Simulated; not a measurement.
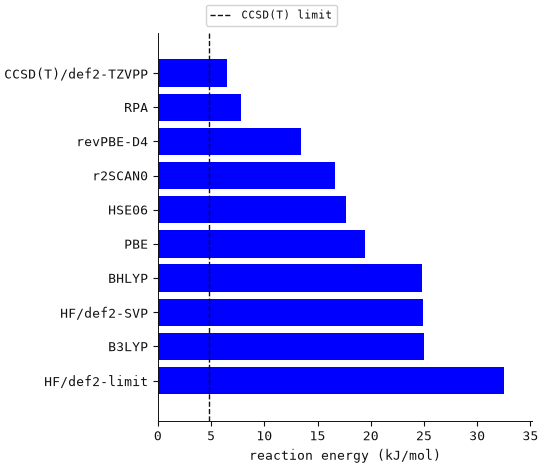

Electronic reaction energy of InH₂OBr ([OH][InH][Br]) + C₂H₇N (CNC) → C₂H₇BrInN (C[N](C)[InH][Br]) + H₂O (O) (SMILES in brackets) at several levels (functionals in def2-TZVPP unless a basis is named), isolated molecules at PBE0-D4 triple-zeta geometries, minima by their frequencies, no zero-point or thermal terms. The line is frozen-core CCSD(T) at the basis limit (MP2 extrapolated from triple and quadruple zeta, plus CCSD(T) less MP2 in a smaller set). RPA holds a correlation term that converges slowly with the basis, so part of the distance to the limit is basis error. No dispersion term is added to r2SCAN0, HSE06, PBE, BHLYP and B3LYP. The distance of CCSD(T)/def2-TZVPP and HF/def2-SVP to the limit includes basis error. Core potentials past Kr.

Which level comes closest to the line (CCSD(T) limit), and which misses most?

Closest CCSD(T)/def2-TZVPP (6.5 kJ/mol), against 4.8 kJ/mol; farthest HF/def2-limit (32.6 kJ/mol).

What do zero-point energy and temperature add?

Zero-point change −6.7 kJ/mol; at 298.15 K and 1 bar the CCSD(T) limit plus thermal terms gives an enthalpy of reaction of 2.4 and a free energy of 6.6 kJ/mol (harmonic PBE0-D4 modes, ideal gas).

Note: no scalar relativity up to krypton; outer-core shells are correlated without core-valence functions, which makes the correlated values less sure; spin-orbit coupling is left out, and with In it can shift these values; one conformer of each flexible molecule.
